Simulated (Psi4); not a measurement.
## Run report: SF6, geometry relaxation (part 1 of 3)

- system: SF6, SMILES FS(F)(F)(F)(F)F
- method: PBE/3-21G, RKS, dispersion D3(BJ) (Psi4 1.11)

The run did not end well. The atoms were displaced at random from an optimised geometry.

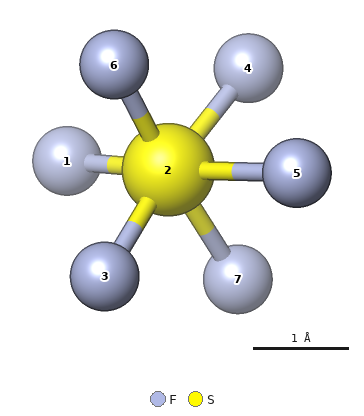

Fig. 1: The starting structure (ball-and-stick view, seen at a tilt; atoms are numbered from 1 in the order of the input). Bond lengths as drawn: F–S 1.49 to 1.71 Å.

## What the run reported

- outcome: not converged
- hardware: 1 thread of Intel Xeon (Granite Rapids), 12 GiB of memory available, shared host
- wall time: 92 s
- peak memory: 0.5 GiB

The run did not converge: “psi4.driver.p4util.exceptions.OptimizationConvergenceError: Could not converge geometry optimization in 60 iterations.” Its last values are not results.

## Input (run.py)
```python
import psi4

psi4.set_memory(1600000000)
psi4.set_num_threads(1)
psi4.set_output_file('f6s.out', False)

with open('f6s.xyz') as f:
    atoms = ''.join(f.readlines()[2:])
geom = psi4.geometry('0 1\n' + atoms + '')

psi4.set_options(dict(geom_maxiter=60))

e, wfn = psi4.optimize("pbe-d3bj/3-21G", return_wfn=True)
print('E =', round(e, 9))
geom.save_xyz_file('final.xyz', False)
```

## File f6s.xyz
```
7
F6S
F     -0.578221    -1.341082     0.599163
S     -0.004139    -0.038942     0.070258
F      1.201770     0.014936     1.023816
F     -1.118632    -0.005922    -1.019821
F      0.546114     1.360189    -0.734902
F     -0.878509     0.820343     0.917155
F      0.939903    -0.846830    -0.918663
```

Command:
```bash
python run.py
```

## The program's output
```
Psi4 1.11 release

gradient() will perform analytic gradient computation.

   => Loading Basis Set <=

    Name: 3-21G
    Role: ORBITAL
    Keyword: BASIS

   => PBE-D3(BJ): Empirical Dispersion <=

        s6 =       1.000000
        s8 =       0.787500
        a1 =       0.428900
        a2 =       4.440700

         ---------------------------------------------------------
                                   SCF
                              RKS Reference
                        1 Threads,   1525 MiB Core
         ---------------------------------------------------------

  ==> Geometry <==

    Molecular point group: c1
    Full point group: C1

    Geometry (in Angstrom), charge = 0, multiplicity = 1:

       Center              X                  Y                   Z               Mass
    ------------   -----------------  -----------------  -----------------  -----------------
         F           -0.591947561330    -1.332764705580     0.601117484617    18.998403162730
         S           -0.017865561330    -0.030624705580     0.072212484617    31.972071174400
         F            1.188043438670     0.023253294420     1.025770484617    18.998403162730
         F           -1.132358561330     0.002395294420    -1.017866515383    18.998403162730
         F            0.532387438670     1.368506294420    -0.732947515383    18.998403162730
         F           -0.892235561330     0.828660294420     0.919109484617    18.998403162730
         F            0.926176438670    -0.838512705580    -0.916708515383    18.998403162730

  Running in c1 symmetry.

  Rotational constants: A =      0.09321  B =      0.09119  C =      0.08735 [cm^-1]
  Rotational constants: A =   2794.44210  B =   2733.89109  C =   2618.78362 [MHz]
  Nuclear repulsion =  566.142732818123477

  Charge       = 0
  Multiplicity = 1
  Electrons    = 70
  Nalpha       = 35
  Nbeta        = 35

  ==> Algorithm <==

  SCF Algorithm Type is DF.
  DIIS enabled.
  MOM disabled.
  Fractional occupation disabled.
  Guess Type is SAD.
  Energy threshold   = 1.00e-08
  Density threshold  = 1.00e-08
  Integral threshold = 1.00e-12

  ==> Primary Basis <==

  Basis Set: 3-21G
    Blend: 3-21G
    Number of shells: 37
    Number of basis functions: 67
    Number of Cartesian functions: 67
    Spherical Harmonics?: false
    Max angular momentum: 1

  ==> DFT Potential <==

   => LibXC <=

    Version 7.1.2

   => Composite Functional: PBE-D3BJ2B <=

    PBE GGA Exchange-Correlation Functional

    Deriv               =              1
    GGA                 =           TRUE
    Meta                =          FALSE

    Exchange Hybrid     =          FALSE
    MP2 Hybrid          =          FALSE

   => Exchange Functionals <=

    1.0000     XC_GGA_X_PBE

   => Correlation Functionals <=

    1.0000     XC_GGA_C_PBE

   => LibXC Density Thresholds  <==

    XC_GGA_C_PBE:  1.00E-12
    XC_GGA_X_PBE:  1.00E-15

   => Molecular Quadrature <=

    Radial Scheme          =       TREUTLER
    Pruning Scheme         =           NONE
    Nuclear Scheme         =       TREUTLER

    Blocking Scheme        =         OCTREE
    BS radius alpha        =              1
    Pruning alpha          =              1
    Radial Points          =             75
    Spherical Points       =            302
    Total Points           =         149975
    Total Blocks           =           1198
    Max Points             =            256
    Max Functions          =             62
    Weights Tolerance      =       1.00E-15

   => Loading Basis Set <=

    Name: (3-21G AUX)
    Role: JKFIT
    Keyword: DF_BASIS_SCF

  ==> Integral Setup <==

  DFHelper Memory: AOs need 0.027 GiB; user supplied 0.930 GiB.
  SCF_SUBTYPE=INCORE selected. In-core MEM_DF algorithm will be used.
  Using in-core AOs.

  ==> MemDFJK: Density-Fitted J/K Matrices <==

    J tasked:                   Yes
    K tasked:                    No
    wK tasked:                   No
    Memory [MiB]:               951
    Algorithm:                 Core
    Schwarz Cutoff:           1E-12
    Mask sparsity (%):       7.9751
    Fitting Condition:        1E-10

   => Auxiliary Basis Set <=

  Basis Set: (3-21G AUX)
    Blend: DEF2-UNIVERSAL-JKFIT
    Number of shells: 188
    Number of basis functions: 713
    Number of Cartesian functions: 713
    Spherical Harmonics?: false
    Max angular momentum: 4

  Cached 100.0% of DFT collocation blocks in 0.188 [GiB].

  Minimum eigenvalue in the overlap matrix is 3.0061843175E-02.
  Reciprocal condition number of the overlap matrix is 9.6157751903E-03.
    Using symmetric orthogonalization.

  ==> Pre-Iterations <==

  SCF Guess: Superposition of Atomic Densities via on-the-fly atomic UHF (no occupation information).

   -------------------------
    Irrep   Nso     Nmo
   -------------------------
     A         67      67
   -------------------------
    Total      67      67
   -------------------------

  ==> Iterations <==

                           Total Energy        Delta E     RMS |[F,P]|

   @DF-RKS iter SAD:  -991.61898514989753   -9.91619e+02   0.00000e+00
   @DF-RKS iter   1:  -990.70316499443834    9.15820e-01   1.25046e-02 DIIS/ADIIS
   @DF-RKS iter   2:  -990.25616587335196    4.46999e-01   2.05928e-02 DIIS/ADIIS
   @DF-RKS iter   3:  -990.94722396445934   -6.91058e-01   3.50381e-03 DIIS/ADIIS
   @DF-RKS iter   4:  -990.96377357145536   -1.65496e-02   1.07196e-03 DIIS/ADIIS
   @DF-RKS iter   5:  -990.96514801372473   -1.37444e-03   3.44683e-04 DIIS/ADIIS
   @DF-RKS iter   6:  -990.96531254792637   -1.64534e-04   9.72620e-05 DIIS
   @DF-RKS iter   7:  -990.96532909808400   -1.65502e-05   1.51099e-05 DIIS
   @DF-RKS iter   8:  -990.96532945653041   -3.58446e-07   5.78844e-06 DIIS
   @DF-RKS iter   9:  -990.96532950084043   -4.43100e-08   1.12319e-06 DIIS
   @DF-RKS iter  10:  -990.96532950307824   -2.23781e-09   3.22965e-07 DIIS
   @DF-RKS iter  11:  -990.96532950322478   -1.46542e-10   5.46434e-08 DIIS
   @DF-RKS iter  12:  -990.96532950322899   -4.20641e-12   3.86040e-09 DIIS
  Energy and wave function converged.

  ==> Post-Iterations <==

   Electrons on quadrature grid:
      Ntotal   =   69.9999944746 ; deviation = -5.525e-06

    Orbital Energies [Eh]
    ---------------------

    Doubly Occupied:

       1A    -87.879642     2A    -24.235958     3A    -24.232879
       4A    -24.222943     5A    -24.182492     6A    -24.178172
       7A    -24.136074     8A     -8.037347     9A     -6.066244
      10A     -6.065462    11A     -6.063832    12A     -1.368077
      13A     -1.233908    14A     -1.218603    15A     -1.188365
      16A     -1.122881    17A     -1.071968    18A     -0.739891
      19A     -0.610507    20A     -0.609456    21A     -0.603527
      22A     -0.471045    23A     -0.466114    24A     -0.457090
      25A     -0.443371    26A     -0.437924    27A     -0.406385
      28A     -0.402921    29A     -0.389807    30A     -0.382615
      31A     -0.372744    32A     -0.366853    33A     -0.337721
      34A     -0.312166    35A     -0.309143

    Virtual:

      36A     -0.099537    37A      0.032897    38A      0.064773
      39A      0.093991    40A      0.355477    41A      0.421527
      42A      0.427899    43A      0.460453    44A      1.418798
      45A      1.433415    46A      1.451561    47A      1.690780
      48A      1.705855    49A      1.722720    50A      1.754121
      51A      1.762835    52A      1.777336    53A      1.792097
      54A      1.813277    55A      1.831091    56A      1.909308
      57A      1.918368    58A      1.934295    59A      2.095843
      60A      2.105255    61A      2.136826    62A      2.825807
      63A      2.845199    64A      3.768834    65A      3.798947
      66A      3.849568    67A      4.396432

    Final Occupation by Irrep:
              A
    DOCC [    35 ]
    NA   [    35 ]
    NB   [    35 ]

  @DF-RKS Final Energy:  -990.96532950322899

   => Energetics <=

    Nuclear Repulsion Energy =            566.1427328181234770
    One-Electron Energy =               -2502.5084157040842001
    Two-Electron Energy =                1033.2737060493675472
    DFT Exchange-Correlation Energy =     -87.8686438489949921
    Empirical Dispersion Energy =          -0.0047088176407618
    VV10 Nonlocal Energy =                  0.0000000000000000
    Total Energy =                       -990.9653295032289861

Computation Completed

Properties will be evaluated at   0.000000,   0.000000,   0.000000 [a0]

Properties computed using the SCF density matrix

 Multipole Moments:

 ------------------------------------------------------------------------------------
     Multipole            Electronic (a.u.)      Nuclear  (a.u.)        Total (a.u.)
 ------------------------------------------------------------------------------------

 L = 1.  Multiply by 2.5417464519 to convert [e a0] to [Debye]
 Dipole X            :         -0.1179783           -0.0288340           -0.1468123
 Dipole Y            :         -0.1829345           -0.0494265           -0.2323610
 Dipole Z            :          0.3856075            0.1165468            0.5021543
 Magnitude           :                                                    0.5724548

 ------------------------------------------------------------------------------------

	total time  =          4 seconds =       0.07 minutes

         ------------------------------------------------------------
                                   SCF GRAD
         ------------------------------------------------------------

  ==> Geometry <==

    Molecular point group: c1
    Full point group: C1

    Geometry (in Angstrom), charge = 0, multiplicity = 1:

       Center              X                  Y                   Z               Mass
    ------------   -----------------  -----------------  -----------------  -----------------
         F           -0.591947561330    -1.332764705580     0.601117484617    18.998403162730
         S           -0.017865561330    -0.030624705580     0.072212484617    31.972071174400
         F            1.188043438670     0.023253294420     1.025770484617    18.998403162730
         F           -1.132358561330     0.002395294420    -1.017866515383    18.998403162730
         F            0.532387438670     1.368506294420    -0.732947515383    18.998403162730
         F           -0.892235561330     0.828660294420     0.919109484617    18.998403162730
         F            0.926176438670    -0.838512705580    -0.916708515383    18.998403162730

  Nuclear repulsion =  566.142732818123477

  ==> Basis Set <==

  Basis Set: 3-21G
    Blend: 3-21G
    Number of shells: 37
    Number of basis functions: 67
    Number of Cartesian functions: 67
    Spherical Harmonics?: false
    Max angular momentum: 1

  ==> DFJKGrad: Density-Fitted SCF Gradients <==

    Gradient:                    1
    J tasked:                  Yes
    K tasked:                   No
    wK tasked:                  No
    Integrals threads:           1
    Memory [MiB]:             1144
    Schwarz Cutoff:          1E-12
    Fitting Condition:       1E-10

   => Auxiliary Basis Set <=

  Basis Set: (3-21G AUX)
    Blend: DEF2-UNIVERSAL-JKFIT
    Number of shells: 188
    Number of basis functions: 713
    Number of Cartesian functions: 713
    Spherical Harmonics?: false
    Max angular momentum: 4

   => Molecular Quadrature <=

    Radial Scheme          =       TREUTLER
    Pruning Scheme         =           NONE
    Nuclear Scheme         =       TREUTLER

    Blocking Scheme        =         OCTREE
    BS radius alpha        =              1
    Pruning alpha          =              1
    Radial Points          =             75
    Spherical Points       =            302
    Total Points           =         149975
    Total Blocks           =           1198
    Max Points             =            256
    Max Functions          =             62
    Weights Tolerance      =       1.00E-15

  -Total Gradient:
     Atom            X                  Y                   Z
    ------   -----------------  -----------------  -----------------
       1        0.049768689323     0.124822995531    -0.068160509436
       2       -0.096369353184    -0.066271174646     0.167568458711
       3       -0.085193956508    -0.006286062706    -0.094397419892
       4        0.083922664612     0.010579741766     0.079993222439
       5       -0.010477878364    -0.008296815674    -0.010875508561
       6        0.101358642503    -0.103177889357    -0.126772385259
       7       -0.043339407154     0.048875330309     0.052787346187

	total time  =          0 seconds =       0.00 minutes

    			-----------------------------------------

    			 OPTKING 3.0: for geometry optimizations

    			        with contributions from

    			-----------------------------------------

	                            ===> Fragment 1 <==

	 Z (Atomic Numbers)          Masses                          Geom
	       9.000000            18.998403         -1.11861877 -2.51856028  1.13594742
	      16.000000            31.972071         -0.03376102 -0.05787231  0.13646182
	       9.000000            18.998403          2.24507672  0.04394236  1.93842528
	       9.000000            18.998403         -2.13984756  0.00452645 -1.92348895
	       9.000000            18.998403          1.00606645  2.58610210 -1.38507007
	       9.000000            18.998403         -1.68608085  1.56594101  1.73686521
	       9.000000            18.998403          1.75021981 -1.58455937 -1.73232803

	 - Coordinate -           - BOHR/RAD -       - ANG/DEG -
	 R(1,2)           =         2.868950           1.518183
	 R(2,3)           =         2.906981           1.538308
	 R(2,4)           =         2.946675           1.559313
	 R(2,5)           =         3.222872           1.705470
	 R(2,6)           =         2.815710           1.490009
	 R(2,7)           =         3.000956           1.588037
	 B(1,2,3)         =         1.681540          96.345136
	 B(1,2,4)         =         1.562236          89.509513
	 B(1,2,5)         =         3.000834         171.935133
	 B(1,2,6)         =         1.645585          94.285048
	 B(1,2,7)         =         1.576197          90.309410
	 B(3,2,4)         =         3.022282         173.164025
	 B(3,2,5)         =         1.581785          90.629620
	 B(3,2,6)         =         1.658404          95.019561
	 B(3,2,7)         =         1.508573          86.434841
	 B(4,2,5)         =         1.453721          83.292093
	 B(4,2,6)         =         1.536500          88.034964
	 B(4,2,7)         =         1.571120          90.018572
	 B(5,2,6)         =         1.555354          89.115220
	 B(5,2,7)         =         1.502302          86.075590
	 L(6,2,7)         =         3.054207         174.993195
	 l(6,2,7)         =         3.141593         180.000000
Next Geometry in Ang
	Fragment 1 (Ang)

	    F   0.4417122474  -0.9500873928   1.2697499490
	    S   0.0091146545   0.0016377193   0.0415136612
	    F   1.2539437557   1.0201927961   0.2626643599
	    F  -1.2505979279  -0.9996691415  -0.2933323259
	    F  -0.4886466550   0.9130658046  -1.3183621295
	    F  -0.9118452945   0.9140182661   0.9777197091
	    F   0.9585192904  -0.8782449909  -0.9892658314

    Structure for next step:
    Molecular point group: c1
    Full point group: C1

    Geometry (in Angstrom), charge = 0, multiplicity = 1:

    F            0.439314149328    -0.952954992508     1.272478570196
    S            0.006716556493    -0.001229880338     0.044242282354
    F            1.251545657652     1.017325196456     0.265392981124
    F           -1.252996025953    -1.002536741180    -0.290603704739
    F           -0.491044753008     0.910198204900    -1.315633508314
    F           -0.914243392588     0.911150666421     0.980448330285
    F            0.956121192383    -0.881112590576    -0.986537210243

gradient() will perform analytic gradient computation.

  ==> Geometry <==

    Molecular point group: c1
[... cut ...]
	      16.000000            31.972071          0.01269245 -0.00232414  0.08360580
	       9.000000            18.998403          2.36507853  1.92246600  0.50152005
	       9.000000            18.998403         -2.36781933 -1.89451987 -0.54916141
	       9.000000            18.998403         -0.92794010  1.72002533 -2.48618701
	       9.000000            18.998403         -1.72766962  1.72182522  1.85277882
	       9.000000            18.998403          1.80680720 -1.66506148 -1.86428514
```
